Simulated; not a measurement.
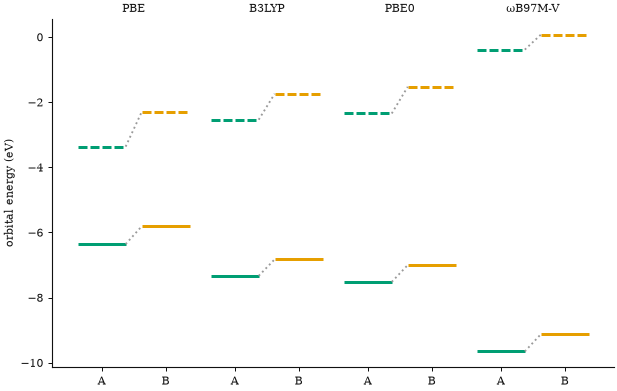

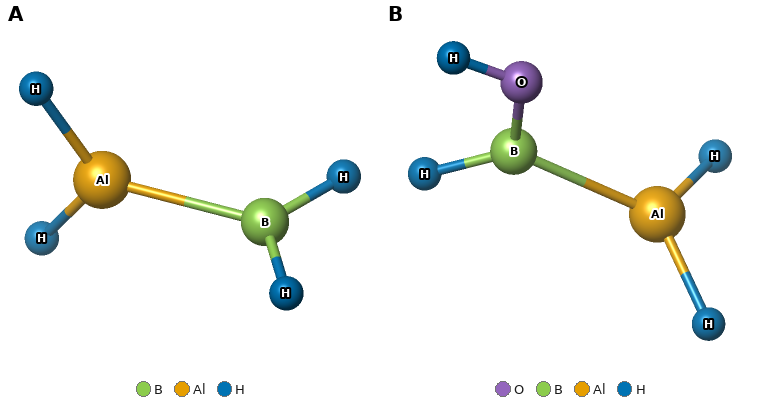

One change: A, AlBH₄ (SMILES [BH2][AlH2]), becomes B, AlBH₄O (SMILES O[BH][AlH2]). H on B is replaced by OH. HOMO (solid) and LUMO (dashed) computed in def2-TZVPP at PBE0-D4/def2-TZVP geometries, both minima by their frequencies, gas phase. Empty levels above zero depend strongly on the basis.

What does the change do to HOMO and LUMO?

PBE: the HOMO rises by 0.54 eV, the LUMO rises by 1.06 eV, and the separation goes from 2.99 to 3.51 eV. B3LYP: the HOMO rises by 0.51 eV, the LUMO rises by 0.80 eV, and the separation goes from 4.80 to 5.08 eV. PBE0: the HOMO rises by 0.52 eV, the LUMO rises by 0.82 eV, and the separation goes from 5.17 to 5.47 eV. ωB97M-V: the HOMO rises by 0.53 eV, the LUMO rises by 0.46 eV, and the separation goes from 9.27 to 9.20 eV.

Do the functionals agree on the effect?

They agree on the direction for both levels; the HOMO shift lies between 0.51 and 0.54 eV and the LUMO shift between 0.46 and 1.06 eV, while the separations themselves differ by up to 6.3 eV between functionals.
